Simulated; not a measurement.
# Molecular dynamics, with input and output: WH$_{5}$Cl$_{2}$F (part 1 of 2)

- system: WH$_{5}$Cl$_{2}$F
- method: RKS PBE/def2-SVP

It belongs to a series of runs on one base structure; here: dynamics from the highest image of the converged band.

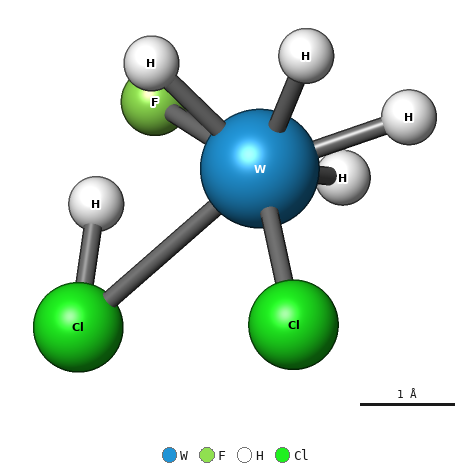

The input geometry (ball-and-stick view, seen at a tilt). Sticks mark near contacts. Bond lengths as drawn: Cl–H 1.48 Å, Cl–W 2.24 to 2.76 Å, F–W 2.12 Å and H–W 1.69 Å.

**Results in brief**

- outcome: finished
- mean temperature over the second half: 159 K
- trajectory: 158 steps, 79 fs
- ensemble: nve
- temperature in the input: 300.0 K
- time step: 0.5 fs
- potential energy (last step): −29647.8074 eV
- mean-field energy (last step): −29647.8074 eV
- largest force (length of the vector) (last step): 0.805 eV/Å
- hardware: 2 threads of Arm Neoverse N1, 24 GiB of memory available, shared host
- wall time: 11 min (CPU time 21 min)
- peak memory: 0.16 GiB

**Notes**

So short a trajectory is not equilibrated.

**The input**
```yaml
crystal:
  periodic: [false, false, false]
  atoms:
    - { symbol: W, position_ang: [0.108509, 0.115465, -0.019702] }
    - { symbol: F, position_ang: [0.46469, 0.481462, 2.035956] }
    - { symbol: H, position_ang: [1.062587, -1.09773, 0.662636] }
    - { symbol: H, position_ang: [-1.127963, 1.0401, 0.661325] }
    - { symbol: H, position_ang: [-1.478177, -0.334324, -0.374923] }
    - { symbol: H, position_ang: [-0.301675, -1.482068, -0.37458] }
    - { symbol: Cl, position_ang: [0.616117, 0.634118, -2.135959] }
    - { symbol: Cl, position_ang: [1.989851, 2.047411, 0.568519] }
    - { symbol: H, position_ang: [1.308061, 1.347866, 1.674529] }
basis:
  gaussian: { orbitals: def2-SVP }
hamiltonian:
  xc: pbe
md:
  timestep: 0.5
  n_steps: 158
  ensemble: nve
  temperature: 300.0
  initial_velocities: maxwell_boltzmann
  seed: 7492
```

Launch command:
```bash
dft run input.yaml --threads 2 --pin off --max-ram 3072MiB --backend cpu --events-out ev --progress --plain --runs-dir out
```

**What the program printed**
```
Engine: dft, aarch64-unknown-linux-gnu
Functional definition: PBE
  parameter kappa = 0.804
  parameter beta = 0.06672455060314922
  exchange = pbe_x(kappa = kappa, mu = beta*pi^2/3)
  correlation = pbe_c(beta = beta)
1135 factors; their error is unknown
mean field evaluation 1: about -29645.1765 eV, gradient 3.5e1 eV
mean field evaluation 2: about -29592.8178 eV, gradient 1.6e2 eV
mean field evaluation 4: about -29646.7755 eV, gradient 2.2e1 eV
mean field evaluation 8: about -29647.9697 eV, gradient 2.4e-1 eV
mean field evaluation 16: about -29647.9073 eV, gradient 1.4e-3 eV
mean field -29647.90734649 eV, -1089.5404989102 hartree, gradient 5.5e-5 eV, S^2 0.000000; 0 other end points of the search recorded, 0 dependent functions left out
the calculation of the forces begins
reference -29647.90740920 eV, -1089.5405012148 hartree; 31, 31 occupied and 76, 76 virtual orbitals, 1135 factors
md step     0: t =     0.00 fs  T =   300.0 K  F+E_penalty+E_count = -29647.90734649 eV  E_kin = 0.271446 eV  conserved = -29647.63590049 eV  (30 SCF iters)
these checks for a lower state are left out or cut short: starts, cluster_reference, orbital_swaps, neighbouring_geometries, increment
1135 factors; their error is unknown
mean field -29647.90601221 eV, -1089.5404498763 hartree, gradient 2.1e-5 eV, S^2 0.000000; 0 other end points of the search recorded, 0 dependent functions left out
the calculation of the forces begins
reference -29647.90607497 eV, -1089.5404521825 hartree; 31, 31 occupied and 76, 76 virtual orbitals, 1135 factors
md step     1: t =     0.50 fs  T =   298.5 K  F+E_penalty+E_count = -29647.90601221 eV  E_kin = 0.270119 eV  conserved = -29647.63589323 eV  (34 SCF iters)
[... from here on the SCF iterations and repeated set-up lines of each step are left out, up to the last step ...]
md step     2: t =     1.00 fs  T =   293.9 K  F+E_penalty+E_count = -29647.90179281 eV  E_kin = 0.265926 eV  conserved = -29647.63586648 eV  (34 SCF iters)
md step     3: t =     1.50 fs  T =   286.6 K  F+E_penalty+E_count = -29647.89511582 eV  E_kin = 0.259292 eV  conserved = -29647.63582337 eV  (34 SCF iters)
md step     4: t =     2.00 fs  T =   277.3 K  F+E_penalty+E_count = -29647.88666598 eV  E_kin = 0.250896 eV  conserved = -29647.63576956 eV  (34 SCF iters)
md step     5: t =     2.50 fs  T =   267.0 K  F+E_penalty+E_count = -29647.87729325 eV  E_kin = 0.241580 eV  conserved = -29647.63571315 eV  (34 SCF iters)
md step     6: t =     3.00 fs  T =   256.6 K  F+E_penalty+E_count = -29647.86788416 eV  E_kin = 0.232221 eV  conserved = -29647.63566348 eV  (34 SCF iters)
md step     7: t =     3.50 fs  T =   247.1 K  F+E_penalty+E_count = -29647.85921871 eV  E_kin = 0.223590 eV  conserved = -29647.63562866 eV  (34 SCF iters)
md step     8: t =     4.00 fs  T =   239.0 K  F+E_penalty+E_count = -29647.85184386 eV  E_kin = 0.216230 eV  conserved = -29647.63561403 eV  (34 SCF iters)
md step     9: t =     4.50 fs  T =   232.5 K  F+E_penalty+E_count = -29647.84599074 eV  E_kin = 0.210370 eV  conserved = -29647.63562078 eV  (34 SCF iters)
md step    10: t =     5.00 fs  T =   227.6 K  F+E_penalty+E_count = -29647.84155541 eV  E_kin = 0.205910 eV  conserved = -29647.63564583 eV  (34 SCF iters)
md step    11: t =     5.50 fs  T =   223.8 K  F+E_penalty+E_count = -29647.83814650 eV  E_kin = 0.202464 eV  conserved = -29647.63568255 eV  (34 SCF iters)
md step    12: t =     6.00 fs  T =   220.4 K  F+E_penalty+E_count = -29647.83518724 eV  E_kin = 0.199465 eV  conserved = -29647.63572253 eV  (34 SCF iters)
md step    13: t =     6.50 fs  T =   216.9 K  F+E_penalty+E_count = -29647.83204611 eV  E_kin = 0.196289 eV  conserved = -29647.63575747 eV  (34 SCF iters)
md step    14: t =     7.00 fs  T =   212.6 K  F+E_penalty+E_count = -29647.82816684 eV  E_kin = 0.192386 eV  conserved = -29647.63578080 eV  (34 SCF iters)
md step    15: t =     7.50 fs  T =   207.1 K  F+E_penalty+E_count = -29647.82317213 eV  E_kin = 0.187383 eV  conserved = -29647.63578876 eV  (33 SCF iters)
md step    16: t =     8.00 fs  T =   200.2 K  F+E_penalty+E_count = -29647.81692483 eV  E_kin = 0.181144 eV  conserved = -29647.63578053 eV  (34 SCF iters)
md step    17: t =     8.50 fs  T =   192.1 K  F+E_penalty+E_count = -29647.80954245 eV  E_kin = 0.173784 eV  conserved = -29647.63575801 eV  (32 SCF iters)
md step    18: t =     9.00 fs  T =   183.1 K  F+E_penalty+E_count = -29647.80136979 eV  E_kin = 0.165645 eV  conserved = -29647.63572524 eV  (33 SCF iters)
md step    19: t =     9.50 fs  T =   173.8 K  F+E_penalty+E_count = -29647.79291980 eV  E_kin = 0.157233 eV  conserved = -29647.63568659 eV  (34 SCF iters)
md step    20: t =    10.00 fs  T =   164.8 K  F+E_penalty+E_count = -29647.78479924 eV  E_kin = 0.149152 eV  conserved = -29647.63564737 eV  (34 SCF iters)
md step    21: t =    10.50 fs  T =   157.0 K  F+E_penalty+E_count = -29647.77762716 eV  E_kin = 0.142015 eV  conserved = -29647.63561244 eV  (33 SCF iters)
md step    22: t =    11.00 fs  T =   150.7 K  F+E_penalty+E_count = -29647.77195876 eV  E_kin = 0.136373 eV  conserved = -29647.63558552 eV  (34 SCF iters)
md step    23: t =    11.50 fs  T =   146.6 K  F+E_penalty+E_count = -29647.76822216 eV  E_kin = 0.132652 eV  conserved = -29647.63556967 eV  (34 SCF iters)
md step    24: t =    12.00 fs  T =   144.9 K  F+E_penalty+E_count = -29647.76667000 eV  E_kin = 0.131103 eV  conserved = -29647.63556666 eV  (34 SCF iters)
md step    25: t =    12.50 fs  T =   145.6 K  F+E_penalty+E_count = -29647.76735022 eV  E_kin = 0.131773 eV  conserved = -29647.63557709 eV  (34 SCF iters)
md step    26: t =    13.00 fs  T =   148.6 K  F+E_penalty+E_count = -29647.77009651 eV  E_kin = 0.134496 eV  conserved = -29647.63560034 eV  (34 SCF iters)
md step    27: t =    13.50 fs  T =   153.5 K  F+E_penalty+E_count = -29647.77453909 eV  E_kin = 0.138905 eV  conserved = -29647.63563450 eV  (34 SCF iters)
md step    28: t =    14.00 fs  T =   159.7 K  F+E_penalty+E_count = -29647.78013594 eV  E_kin = 0.144459 eV  conserved = -29647.63567647 eV  (34 SCF iters)
md step    29: t =    14.50 fs  T =   166.3 K  F+E_penalty+E_count = -29647.78622384 eV  E_kin = 0.150502 eV  conserved = -29647.63572201 eV  (33 SCF iters)
md step    30: t =    15.00 fs  T =   172.8 K  F+E_penalty+E_count = -29647.79208679 eV  E_kin = 0.156321 eV  conserved = -29647.63576579 eV  (33 SCF iters)
md step    31: t =    15.50 fs  T =   178.2 K  F+E_penalty+E_count = -29647.79703839 eV  E_kin = 0.161236 eV  conserved = -29647.63580208 eV  (34 SCF iters)
md step    32: t =    16.00 fs  T =   182.0 K  F+E_penalty+E_count = -29647.80051101 eV  E_kin = 0.164684 eV  conserved = -29647.63582663 eV  (33 SCF iters)
md step    33: t =    16.50 fs  T =   183.8 K  F+E_penalty+E_count = -29647.80213574 eV  E_kin = 0.166301 eV  conserved = -29647.63583463 eV  (33 SCF iters)
md step    34: t =    17.00 fs  T =   183.4 K  F+E_penalty+E_count = -29647.80180863 eV  E_kin = 0.165984 eV  conserved = -29647.63582413 eV  (33 SCF iters)
md step    35: t =    17.50 fs  T =   181.2 K  F+E_penalty+E_count = -29647.79971943 eV  E_kin = 0.163924 eV  conserved = -29647.63579576 eV  (33 SCF iters)
md step    36: t =    18.00 fs  T =   177.5 K  F+E_penalty+E_count = -29647.79633565 eV  E_kin = 0.160582 eV  conserved = -29647.63575387 eV  (33 SCF iters)
md step    37: t =    18.50 fs  T =   173.1 K  F+E_penalty+E_count = -29647.79233337 eV  E_kin = 0.156628 eV  conserved = -29647.63570570 eV  (32 SCF iters)
md step    38: t =    19.00 fs  T =   168.9 K  F+E_penalty+E_count = -29647.78848217 eV  E_kin = 0.152822 eV  conserved = -29647.63566039 eV  (33 SCF iters)
md step    39: t =    19.50 fs  T =   165.6 K  F+E_penalty+E_count = -29647.78550192 eV  E_kin = 0.149875 eV  conserved = -29647.63562712 eV  (33 SCF iters)
md step    40: t =    20.00 fs  T =   163.9 K  F+E_penalty+E_count = -29647.78392014 eV  E_kin = 0.148307 eV  conserved = -29647.63561285 eV  (33 SCF iters)
md step    41: t =    20.50 fs  T =   163.9 K  F+E_penalty+E_count = -29647.78396323 eV  E_kin = 0.148342 eV  conserved = -29647.63562084 eV  (32 SCF iters)
md step    42: t =    21.00 fs  T =   165.6 K  F+E_penalty+E_count = -29647.78550754 eV  E_kin = 0.149858 eV  conserved = -29647.63564946 eV  (33 SCF iters)
md step    43: t =    21.50 fs  T =   168.4 K  F+E_penalty+E_count = -29647.78810408 eV  E_kin = 0.152411 eV  conserved = -29647.63569269 eV  (33 SCF iters)
md step    44: t =    22.00 fs  T =   171.7 K  F+E_penalty+E_count = -29647.79107058 eV  E_kin = 0.155329 eV  conserved = -29647.63574190 eV  (33 SCF iters)
md step    45: t =    22.50 fs  T =   174.4 K  F+E_penalty+E_count = -29647.79362755 eV  E_kin = 0.157840 eV  conserved = -29647.63578748 eV  (33 SCF iters)
md step    46: t =    23.00 fs  T =   176.0 K  F+E_penalty+E_count = -29647.79504776 eV  E_kin = 0.159227 eV  conserved = -29647.63582112 eV  (34 SCF iters)
md step    47: t =    23.50 fs  T =   175.7 K  F+E_penalty+E_count = -29647.79478672 eV  E_kin = 0.158949 eV  conserved = -29647.63583737 eV  (33 SCF iters)
md step    48: t =    24.00 fs  T =   173.2 K  F+E_penalty+E_count = -29647.79257092 eV  E_kin = 0.156737 eV  conserved = -29647.63583407 eV  (33 SCF iters)
md step    49: t =    24.50 fs  T =   168.7 K  F+E_penalty+E_count = -29647.78843374 eV  E_kin = 0.152621 eV  conserved = -29647.63581240 eV  (33 SCF iters)
md step    50: t =    25.00 fs  T =   162.4 K  F+E_penalty+E_count = -29647.78269984 eV  E_kin = 0.146924 eV  conserved = -29647.63577623 eV  (34 SCF iters)
md step    51: t =    25.50 fs  T =   154.9 K  F+E_penalty+E_count = -29647.77592790 eV  E_kin = 0.140197 eV  conserved = -29647.63573080 eV  (34 SCF iters)
md step    52: t =    26.00 fs  T =   147.2 K  F+E_penalty+E_count = -29647.76882717 eV  E_kin = 0.133145 eV  conserved = -29647.63568199 eV  (33 SCF iters)
md step    53: t =    26.50 fs  T =   139.8 K  F+E_penalty+E_count = -29647.76216242 eV  E_kin = 0.126526 eV  conserved = -29647.63563609 eV  (34 SCF iters)
md step    54: t =    27.00 fs  T =   133.8 K  F+E_penalty+E_count = -29647.75665787 eV  E_kin = 0.121060 eV  conserved = -29647.63559828 eV  (34 SCF iters)
md step    55: t =    27.50 fs  T =   129.7 K  F+E_penalty+E_count = -29647.75291300 eV  E_kin = 0.117340 eV  conserved = -29647.63557280 eV  (34 SCF iters)
md step    56: t =    28.00 fs  T =   128.0 K  F+E_penalty+E_count = -29647.75133434 eV  E_kin = 0.115772 eV  conserved = -29647.63556258 eV  (34 SCF iters)
md step    57: t =    28.50 fs  T =   128.8 K  F+E_penalty+E_count = -29647.75208862 eV  E_kin = 0.116520 eV  conserved = -29647.63556905 eV  (32 SCF iters)
md step    58: t =    29.00 fs  T =   132.1 K  F+E_penalty+E_count = -29647.75508015 eV  E_kin = 0.119488 eV  conserved = -29647.63559187 eV  (34 SCF iters)
md step    59: t =    29.50 fs  T =   137.4 K  F+E_penalty+E_count = -29647.75995604 eV  E_kin = 0.124327 eV  conserved = -29647.63562929 eV  (33 SCF iters)
md step    60: t =    30.00 fs  T =   144.2 K  F+E_penalty+E_count = -29647.76613922 eV  E_kin = 0.130462 eV  conserved = -29647.63567723 eV  (34 SCF iters)
md step    61: t =    30.50 fs  T =   151.6 K  F+E_penalty+E_count = -29647.77289339 eV  E_kin = 0.137164 eV  conserved = -29647.63572986 eV  (34 SCF iters)
md step    62: t =    31.00 fs  T =   158.7 K  F+E_penalty+E_count = -29647.77941632 eV  E_kin = 0.143637 eV  conserved = -29647.63577978 eV  (34 SCF iters)
md step    63: t =    31.50 fs  T =   164.8 K  F+E_penalty+E_count = -29647.78495627 eV  E_kin = 0.149137 eV  conserved = -29647.63581883 eV  (32 SCF iters)
md step    64: t =    32.00 fs  T =   169.2 K  F+E_penalty+E_count = -29647.78893814 eV  E_kin = 0.153099 eV  conserved = -29647.63583934 eV  (34 SCF iters)
md step    65: t =    32.50 fs  T =   171.6 K  F+E_penalty+E_count = -29647.79107884 eV  E_kin = 0.155242 eV  conserved = -29647.63583676 eV  (33 SCF iters)
md step    66: t =    33.00 fs  T =   172.0 K  F+E_penalty+E_count = -29647.79146128 eV  E_kin = 0.155651 eV  conserved = -29647.63580985 eV  (33 SCF iters)
md step    67: t =    33.50 fs  T =   171.1 K  F+E_penalty+E_count = -29647.79054523 eV  E_kin = 0.154782 eV  conserved = -29647.63576298 eV  (32 SCF iters)
md step    68: t =    34.00 fs  T =   169.5 K  F+E_penalty+E_count = -29647.78909500 eV  E_kin = 0.153389 eV  conserved = -29647.63570556 eV  (32 SCF iters)
md step    69: t =    34.50 fs  T =   168.4 K  F+E_penalty+E_count = -29647.78803145 eV  E_kin = 0.152381 eV  conserved = -29647.63565003 eV  (33 SCF iters)
md step    70: t =    35.00 fs  T =   168.7 K  F+E_penalty+E_count = -29647.78823876 eV  E_kin = 0.152630 eV  conserved = -29647.63560833 eV  (33 SCF iters)
md step    71: t =    35.50 fs  T =   171.1 K  F+E_penalty+E_count = -29647.79037626 eV  E_kin = 0.154786 eV  conserved = -29647.63558985 eV  (33 SCF iters)
md step    72: t =    36.00 fs  T =   175.9 K  F+E_penalty+E_count = -29647.79473957 eV  E_kin = 0.159142 eV  conserved = -29647.63559786 eV  (33 SCF iters)
md step    73: t =    36.50 fs  T =   183.0 K  F+E_penalty+E_count = -29647.80120709 eV  E_kin = 0.165577 eV  conserved = -29647.63563005 eV  (33 SCF iters)
md step    74: t =    37.00 fs  T =   191.9 K  F+E_penalty+E_count = -29647.80927263 eV  E_kin = 0.173593 eV  conserved = -29647.63567997 eV  (33 SCF iters)
md step    75: t =    37.50 fs  T =   201.6 K  F+E_penalty+E_count = -29647.81814611 eV  E_kin = 0.182408 eV  conserved = -29647.63573853 eV  (33 SCF iters)
md step    76: t =    38.00 fs  T =   211.2 K  F+E_penalty+E_count = -29647.82689402 eV  E_kin = 0.191097 eV  conserved = -29647.63579653 eV  (33 SCF iters)
md step    77: t =    38.50 fs  T =   219.6 K  F+E_penalty+E_count = -29647.83458698 eV  E_kin = 0.198742 eV  conserved = -29647.63584536 eV  (30 SCF iters)
md step    78: t =    39.00 fs  T =   226.1 K  F+E_penalty+E_count = -29647.84043326 eV  E_kin = 0.204554 eV  conserved = -29647.63587911 eV  (33 SCF iters)
md step    79: t =    39.50 fs  T =   229.9 K  F+E_penalty+E_count = -29647.84387729 eV  E_kin = 0.207983 eV  conserved = -29647.63589431 eV  (33 SCF iters)
md step    80: t =    40.00 fs  T =   230.7 K  F+E_penalty+E_count = -29647.84465683 eV  E_kin = 0.208766 eV  conserved = -29647.63589035 eV  (34 SCF iters)
md step    81: t =    40.50 fs  T =   228.7 K  F+E_penalty+E_count = -29647.84281513 eV  E_kin = 0.206946 eV  conserved = -29647.63586906 eV  (34 SCF iters)
md step    82: t =    41.00 fs  T =   224.2 K  F+E_penalty+E_count = -29647.83867306 eV  E_kin = 0.202839 eV  conserved = -29647.63583411 eV  (33 SCF iters)
md step    83: t =    41.50 fs  T =   217.7 K  F+E_penalty+E_count = -29647.83277073 eV  E_kin = 0.196980 eV  conserved = -29647.63579093 eV  (33 SCF iters)
md step    84: t =    42.00 fs  T =   210.0 K  F+E_penalty+E_count = -29647.82578741 eV  E_kin = 0.190043 eV  conserved = -29647.63574461 eV  (34 SCF iters)
md step    85: t =    42.50 fs  T =   202.0 K  F+E_penalty+E_count = -29647.81845611 eV  E_kin = 0.182756 eV  conserved = -29647.63570033 eV  (33 SCF iters)
md step    86: t =    43.00 fs  T =   194.3 K  F+E_penalty+E_count = -29647.81147898 eV  E_kin = 0.175816 eV  conserved = -29647.63566278 eV  (33 SCF iters)
md step    87: t =    43.50 fs  T =   187.7 K  F+E_penalty+E_count = -29647.80545254 eV  E_kin = 0.169817 eV  conserved = -29647.63563585 eV  (33 SCF iters)
md step    88: t =    44.00 fs  T =   182.6 K  F+E_penalty+E_count = -29647.80080673 eV  E_kin = 0.165185 eV  conserved = -29647.63562155 eV  (33 SCF iters)
md step    89: t =    44.50 fs  T =   179.2 K  F+E_penalty+E_count = -29647.79776472 eV  E_kin = 0.162143 eV  conserved = -29647.63562180 eV  (33 SCF iters)
md step    90: t =    45.00 fs  T =   177.6 K  F+E_penalty+E_count = -29647.79631876 eV  E_kin = 0.160682 eV  conserved = -29647.63563657 eV  (33 SCF iters)
md step    91: t =    45.50 fs  T =   177.5 K  F+E_penalty+E_count = -29647.79623003 eV  E_kin = 0.160565 eV  conserved = -29647.63566460 eV  (33 SCF iters)
md step    92: t =    46.00 fs  T =   178.3 K  F+E_penalty+E_count = -29647.79705025 eV  E_kin = 0.161347 eV  conserved = -29647.63570310 eV  (33 SCF iters)
md step    93: t =    46.50 fs  T =   179.5 K  F+E_penalty+E_count = -29647.79816757 eV  E_kin = 0.162420 eV  conserved = -29647.63574761 eV  (33 SCF iters)
md step    94: t =    47.00 fs  T =   180.2 K  F+E_penalty+E_count = -29647.79887770 eV  E_kin = 0.163085 eV  conserved = -29647.63579285 eV  (33 SCF iters)
md step    95: t =    47.50 fs  T =   179.8 K  F+E_penalty+E_count = -29647.79847566 eV  E_kin = 0.162644 eV  conserved = -29647.63583170 eV  (33 SCF iters)
md step    96: t =    48.00 fs  T =   177.4 K  F+E_penalty+E_count = -29647.79636614 eV  E_kin = 0.160509 eV  conserved = -29647.63585676 eV  (32 SCF iters)
md step    97: t =    48.50 fs  T =   172.8 K  F+E_penalty+E_count = -29647.79217724 eV  E_kin = 0.156315 eV  conserved = -29647.63586176 eV  (33 SCF iters)
md step    98: t =    49.00 fs  T =   165.8 K  F+E_penalty+E_count = -29647.78585837 eV  E_kin = 0.150016 eV  conserved = -29647.63584284 eV  (33 SCF iters)
md step    99: t =    49.50 fs  T =   156.9 K  F+E_penalty+E_count = -29647.77773747 eV  E_kin = 0.141937 eV  conserved = -29647.63580011 eV  (33 SCF iters)
md step   100: t =    50.00 fs  T =   146.7 K  F+E_penalty+E_count = -29647.76851336 eV  E_kin = 0.132774 eV  conserved = -29647.63573913 eV  (33 SCF iters)
md step   101: t =    50.50 fs  T =   136.5 K  F+E_penalty+E_count = -29647.75916635 eV  E_kin = 0.123496 eV  conserved = -29647.63567004 eV  (33 SCF iters)
md step   102: t =    51.00 fs  T =   127.3 K  F+E_penalty+E_count = -29647.75079473 eV  E_kin = 0.115188 eV  conserved = -29647.63560637 eV  (33 SCF iters)
md step   103: t =    51.50 fs  T =   120.3 K  F+E_penalty+E_count = -29647.74440559 eV  E_kin = 0.108844 eV  conserved = -29647.63556117 eV  (34 SCF iters)
md step   104: t =    52.00 fs  T =   116.2 K  F+E_penalty+E_count = -29647.74071263 eV  E_kin = 0.105169 eV  conserved = -29647.63554360 eV  (33 SCF iters)
md step   105: t =    52.50 fs  T =   115.4 K  F+E_penalty+E_count = -29647.73999453 eV  E_kin = 0.104438 eV  conserved = -29647.63555653 eV  (33 SCF iters)
md step   106: t =    53.00 fs  T =   117.7 K  F+E_penalty+E_count = -29647.74205009 eV  E_kin = 0.106454 eV  conserved = -29647.63559605 eV  (33 SCF iters)
md step   107: t =    53.50 fs  T =   122.2 K  F+E_penalty+E_count = -29647.74625668 eV  E_kin = 0.110603 eV  conserved = -29647.63565332 eV  (33 SCF iters)
md step   108: t =    54.00 fs  T =   128.2 K  F+E_penalty+E_count = -29647.75170728 eV  E_kin = 0.115990 eV  conserved = -29647.63571706 eV  (33 SCF iters)
md step   109: t =    54.50 fs  T =   134.4 K  F+E_penalty+E_count = -29647.75738649 eV  E_kin = 0.121610 eV  conserved = -29647.63577627 eV  (33 SCF iters)
md step   110: t =    55.00 fs  T =   139.8 K  F+E_penalty+E_count = -29647.76234408 eV  E_kin = 0.126522 eV  conserved = -29647.63582217 eV  (33 SCF iters)
md step   111: t =    55.50 fs  T =   143.7 K  F+E_penalty+E_count = -29647.76583573 eV  E_kin = 0.129986 eV  conserved = -29647.63584951 eV  (33 SCF iters)
md step   112: t =    56.00 fs  T =   145.4 K  F+E_penalty+E_count = -29647.76741180 eV  E_kin = 0.131556 eV  conserved = -29647.63585565 eV  (33 SCF iters)
md step   113: t =    56.50 fs  T =   144.9 K  F+E_penalty+E_count = -29647.76695459 eV  E_kin = 0.131112 eV  conserved = -29647.63584209 eV  (33 SCF iters)
md step   114: t =    57.00 fs  T =   142.4 K  F+E_penalty+E_count = -29647.76466141 eV  E_kin = 0.128849 eV  conserved = -29647.63581219 eV  (33 SCF iters)
md step   115: t =    57.50 fs  T =   138.4 K  F+E_penalty+E_count = -29647.76098989 eV  E_kin = 0.125218 eV  conserved = -29647.63577141 eV  (33 SCF iters)
```
